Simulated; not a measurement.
## Nudged elastic band, with input and output: AlBH4SO

AlBH4SO, SMILES B[O][AlH][SH], computed with RKS PBE0-D4/def2-SVP.

It belongs to a series of runs on one base structure; here: band between the two ends.

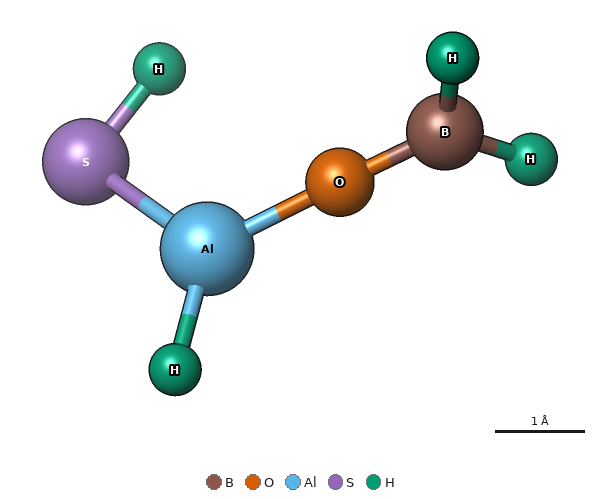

**Figure 1.** The structure as given in the input (ball-and-stick view, seen at an oblique angle). Sticks mark near contacts. Bond lengths as drawn: Al–H 1.57 Å, Al–O 1.70 Å, Al–S 2.18 Å, B–H 1.22 Å, B–O 1.34 Å and H–S 1.35 Å.

### Key numbers

- outcome: converged
- highest image above the start: 0.206 eV
- highest image above the end: 0.209 eV
- hardware: 1 thread of Arm Neoverse V1, 24 GiB of memory available, shared host
- wall time: 2.5 min
- peak memory: 0.16 GiB

### Remarks

Whether the highest image is a saddle point, and of what order, was not checked.

### The input
```yaml
crystal:
  periodic: [false, false, false]
  atoms:
    - { symbol: B, position_ang: [-1.324695, -0.1448, -1.203277] }
    - { symbol: O, position_ang: [-0.530694, 0.116692, -0.160186] }
    - { symbol: Al, position_ang: [0.463923, 0.470883, 1.176061] }
    - { symbol: S, position_ang: [2.491172, -0.318264, 1.183533] }
    - { symbol: H, position_ang: [-1.98445, -1.166515, -1.214376] }
    - { symbol: H, position_ang: [-1.374931, 0.639755, -2.131317] }
    - { symbol: H, position_ang: [-0.089385, 1.343638, 2.358206] }
    - { symbol: H, position_ang: [2.349059, -0.941398, -0.008654] }
basis:
  gaussian: { orbitals: def2-SVP }
hamiltonian:
  xc: pbe0
  dispersion: d4
neb:
  order_check: false
  images: 5
  f_tol: 0.03
  max_iterations: 60
  initial_path: idpp
  final_atoms:
    - { symbol: B, position_ang: [-1.5826872, -0.09034495, -1.2907111] }
    - { symbol: O, position_ang: [-0.65012399, 0.06383209, -0.34526453] }
    - { symbol: Al, position_ang: [0.54745128, 0.24734368, 0.84714961] }
    - { symbol: S, position_ang: [2.46395177, -0.70022896, 0.44873572] }
    - { symbol: H, position_ang: [-2.34132998, -1.0391775, -1.23602099] }
    - { symbol: H, position_ang: [-1.66189062, 0.72093161, -2.19308908] }
    - { symbol: H, position_ang: [0.23466461, 1.06845113, 2.15087891] }
    - { symbol: H, position_ang: [2.98996314, -0.27081611, 1.61831145] }
```

Command:
```bash
dft run input.yaml --threads 1 --pin off --max-ram 2048MiB --backend cpu --events-out ev --progress --plain --runs-dir out
```

### The program's output
```
Engine: dft, aarch64-unknown-linux-gnu
Functional definition: PBE0
  parameter a = 0.25
  parameter kappa = 0.804
  parameter beta = 0.06672455060314922
  exchange = (1 - a)*pbe_x(kappa = kappa, mu = beta*pi^2/3) + a*exact_x
  correlation = pbe_c(beta = beta)
863 factors; integrals over basis functions are off by at most 2.8e-4 eV
mean field evaluation 1: about -20202.0167 eV, gradient 4.7e1 eV
mean field evaluation 2: about -20191.2660 eV, gradient 8.8e1 eV
mean field evaluation 4: about -20206.2411 eV, gradient 3.4e0 eV
mean field evaluation 8: about -20206.3023 eV, gradient 6.7e-2 eV
mean field evaluation 16: about -20206.3023 eV, gradient 3.1e-5 eV
mean field -20206.30234480 eV, -742.5679148477 hartree, gradient 3.1e-5 eV, S^2 0.000000; 0 other end points of the search recorded, 0 dependent functions left out
the calculation of the forces begins
reference -20206.30237507 eV, -742.5679159603 hartree; 23, 23 occupied and 61, 61 virtual orbitals, 863 factors
863 factors; integrals over basis functions are off by at most 3.1e-4 eV
mean field evaluation 32: about -20206.3060 eV, gradient 4.4e-5 eV
mean field -20206.30596428 eV, -742.5680478611 hartree, gradient 4.4e-5 eV, S^2 0.000000; 0 other end points of the search recorded, 0 dependent functions left out
[... from here on the field's lines of each further geometry are left out, up to the last ...]
NEB iter   1: max|band force component| = 1.565e0 eV/Å  barrier→ = 0.3076 eV  barrier← = 0.3104 eV  Δτ_max = 0.1679 Å  (175 SCF iters)
NEB iter   2: max|band force component| = 2.504e-1 eV/Å  barrier→ = 0.2137 eV  barrier← = 0.2165 eV  CI = image 3  Δτ_max = 0.0443 Å  (143 SCF iters)
NEB iter   3: max|band force component| = 1.440e-1 eV/Å  barrier→ = 0.2100 eV  barrier← = 0.2128 eV  CI = image 3  Δτ_max = 0.0182 Å  (149 SCF iters)
NEB iter   4: max|band force component| = 1.151e-1 eV/Å  barrier→ = 0.2076 eV  barrier← = 0.2104 eV  CI = image 3  Δτ_max = 0.0460 Å  (146 SCF iters)
NEB iter   5: max|band force component| = 1.173e-1 eV/Å  barrier→ = 0.2073 eV  barrier← = 0.2102 eV  CI = image 3  Δτ_max = 0.0230 Å  (136 SCF iters)
NEB iter   6: max|band force component| = 1.023e-1 eV/Å  barrier→ = 0.2071 eV  barrier← = 0.2099 eV  CI = image 3  Δτ_max = 0.0231 Å  (144 SCF iters)
NEB iter   7: max|band force component| = 7.327e-2 eV/Å  barrier→ = 0.2069 eV  barrier← = 0.2097 eV  CI = image 3  Δτ_max = 0.0458 Å  (144 SCF iters)
NEB iter   8: max|band force component| = 2.501e-2 eV/Å  barrier→ = 0.2066 eV  barrier← = 0.2094 eV  CI = image 3  Δτ_max = 0.0134 Å  (246 SCF iters)
the calculation of the forces begins
reference -20206.09726198 eV, -742.5603781931 hartree; 23, 23 occupied and 61, 61 virtual orbitals, 863 factors
863 factors; integrals over basis functions are off by at most 6.5e-4 eV
mean field -20206.09723135 eV, -742.5603770677 hartree, gradient 1.2e-5 eV, S^2 0.000000; 1 other end points of the search recorded, 0 dependent functions left out
the calculation of the forces begins
reference -20206.09726198 eV, -742.5603781931 hartree; 23, 23 occupied and 61, 61 virtual orbitals, 863 factors
NEB iter   9: max|band force component| = 2.553e-2 eV/Å  barrier→ = 0.2065 eV  barrier← = 0.2093 eV  CI = image 3  Δτ_max = 0.0000 Å  (50 SCF iters)
```

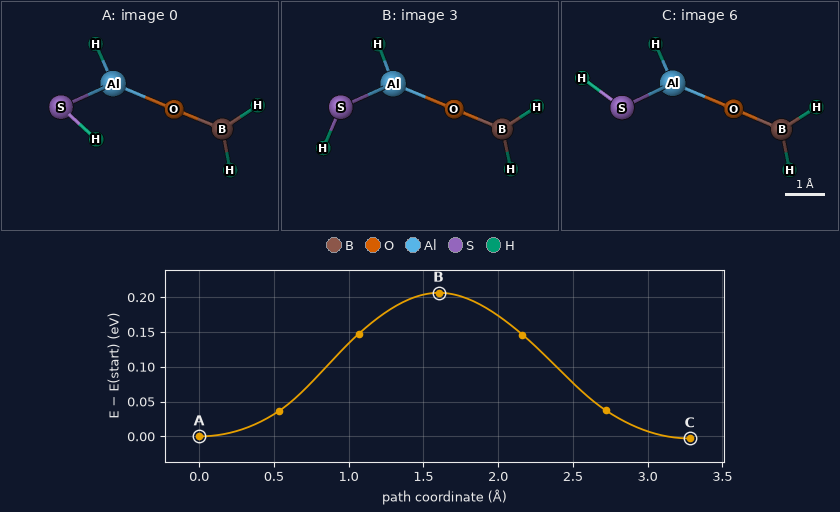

**Figure 2.** Images of the last band (counted from 0; ball-and-stick, seen at a tilt) above the energy along the path; the line is a cubic interpolation that uses the forces. The highest image is number 3, 0.206 eV above the start and 0.209 eV above the end (the climbing image); the end lies 0.003 eV below the start. The path is 3.28 Å long. The band converged in 9 iterations.

```
Total energy: -20206.22049061 eV, -742.5649067618 hartree
Atom 0 at    -1.384963     0.224948    -1.306464 Å, force    -0.002038    -0.002701    -0.003435 eV/Å
Atom 1 at    -0.557878     0.233063    -0.256742 Å, force    -0.001533     0.000343     0.004267 eV/Å
Atom 2 at     0.526373     0.258978     1.053818 Å, force     0.005295     0.013801    -0.003135 eV/Å
Atom 3 at     2.630308    -0.260286     0.691745 Å, force    -0.008684     0.000262     0.002160 eV/Å
Atom 4 at    -1.993283    -0.791386    -1.581961 Å, force     0.003303    -0.000330    -0.002004 eV/Å
Atom 5 at    -1.521977     1.234130    -1.970532 Å, force    -0.001812     0.000208     0.001667 eV/Å
Atom 6 at    -0.067394     0.669167     2.450057 Å, force     0.000473    -0.002478     0.000935 eV/Å
Atom 7 at     2.368812    -1.568624     0.920069 Å, force     0.004996    -0.009105    -0.000454 eV/Å
Dipole moment:     0.003742    -0.145505     0.236383 e Å
this run last wrote the band of iteration 9 to [file]; this run last wrote the band within `neb.f_tol` of iteration 8 to [file]
```

### The last band as extended XYZ (Å, eV, eV/Å)
```
8
Properties=species:S:1:pos:R:3:forces:R:3 image=0 energy=-20206.42694
B    -1.3247   -0.1448   -1.2033   -0.0148  -0.0014  -0.0128
O    -0.5307    0.1167   -0.1602    0.0115  -0.0012   0.0038
Al    0.4639    0.4709    1.1761   -0.0019   0.0012   0.0034
S     2.4912   -0.3183    1.1835    0.0000  -0.0051  -0.0101
H    -1.9845   -1.1665   -1.2144    0.0000   0.0028   0.0043
H    -1.3749    0.6398   -2.1313    0.0049  -0.0023   0.0009
H    -0.0894    1.3436    2.3582    0.0005  -0.0018   0.0008
H     2.3491   -0.9414   -0.0087   -0.0001   0.0078   0.0098
8
Properties=species:S:1:pos:R:3:forces:R:3 image=1 energy=-20206.39043
B    -1.3532   -0.0271   -1.2417   -0.0015  -0.0081   0.0047
O    -0.5038    0.0897   -0.2148    0.0088  -0.0279   0.0090
Al    0.4947    0.4163    1.1259   -0.0006   0.0094   0.0259
S     2.5597   -0.2789    1.1528   -0.0245  -0.0435   0.0797
H    -1.9459   -1.0749   -1.4128    0.0041  -0.0045   0.0052
H    -1.5259    0.9150   -1.9921    0.0238  -0.0117   0.0019
H    -0.0927    1.2155    2.3423   -0.0030   0.0486  -0.0061
H     2.3671   -1.2556    0.2405   -0.0070   0.0378  -0.1202
8
Properties=species:S:1:pos:R:3:forces:R:3 image=2 energy=-20206.27934
B    -1.3716    0.0995   -1.2759   -0.0029  -0.0277  -0.0040
O    -0.5234    0.1440   -0.2429    0.0323  -0.0271   0.0324
Al    0.5188    0.3474    1.0895   -0.0150   0.0123   0.0062
S     2.6311   -0.2149    0.9417   -0.0005  -0.0110   0.1022
H    -1.9828   -0.9267   -1.5049    0.0079  -0.0037   0.0005
H    -1.5265    1.0836   -1.9744    0.0200  -0.0075   0.0187
H    -0.0952    0.9482    2.4028   -0.0177   0.0687  -0.0028
H     2.3495   -1.4810    0.5640   -0.0240  -0.0040  -0.1530
8
Properties=species:S:1:pos:R:3:forces:R:3 image=3 energy=-20206.22046
B    -1.3850    0.2249   -1.3065   -0.0020  -0.0027  -0.0034
O    -0.5579    0.2331   -0.2567   -0.0015   0.0003   0.0043
Al    0.5264    0.2590    1.0538    0.0053   0.0138  -0.0031
S     2.6303   -0.2603    0.6917   -0.0087   0.0003   0.0022
H    -1.9933   -0.7914   -1.5820    0.0033  -0.0003  -0.0020
H    -1.5220    1.2341   -1.9705   -0.0018   0.0002   0.0017
H    -0.0674    0.6692    2.4501    0.0005  -0.0025   0.0009
H     2.3688   -1.5686    0.9201    0.0050  -0.0091  -0.0005
8
Properties=species:S:1:pos:R:3:forces:R:3 image=4 energy=-20206.28044
B    -1.3978    0.3536   -1.3348   -0.0282   0.0081  -0.0230
O    -0.5947    0.3374   -0.2676    0.0005   0.0331   0.0028
Al    0.4997    0.1372    1.0170   -0.0145  -0.0213  -0.0181
S     2.5488   -0.4127    0.4785   -0.0161  -0.0440  -0.0831
H    -2.0061   -0.6547   -1.6417   -0.0017   0.0165  -0.0002
H    -1.5117    1.3750   -1.9825   -0.0122   0.0143  -0.0134
H    -0.0376    0.3816    2.4745    0.0205  -0.0529   0.0041
H     2.4994   -1.5174    1.2566    0.0517   0.0461   0.1310
8
Properties=species:S:1:pos:R:3:forces:R:3 image=5 energy=-20206.38960
B    -1.4087    0.4753   -1.3519   -0.0238   0.0168  -0.0152
O    -0.6034    0.3700   -0.2906    0.0030   0.0286  -0.0036
Al    0.4625   -0.0172    0.9753   -0.0029  -0.0306  -0.0118
S     2.4485   -0.6590    0.3523   -0.0323  -0.0652  -0.0449
H    -2.0532   -0.4917   -1.7117   -0.0120   0.0089  -0.0079
H    -1.4875    1.5347   -1.9420   -0.0046   0.0086  -0.0010
H    -0.0229    0.1193    2.4649    0.0149  -0.0344  -0.0072
H     2.6648   -1.3314    1.5036    0.0577   0.0675   0.0915
8
Properties=species:S:1:pos:R:3:forces:R:3 image=6 energy=-20206.42978
B    -1.5166   -0.1691   -1.3603   -0.0041  -0.0020  -0.0067
O    -0.6358    0.0328   -0.3750    0.0044  -0.0003   0.0043
Al    0.4969    0.2774    0.8687   -0.0008   0.0013   0.0021
S     2.4688   -0.5885    0.5668    0.0013  -0.0018  -0.0031
H    -2.2351   -1.1498   -1.3311    0.0009   0.0002   0.0014
H    -1.5894    0.6311   -2.2731    0.0004   0.0012   0.0012
H     0.0895    1.0939    2.1490   -0.0008   0.0011   0.0002
H     2.9217   -0.1277    1.7549   -0.0014   0.0004   0.0007
```
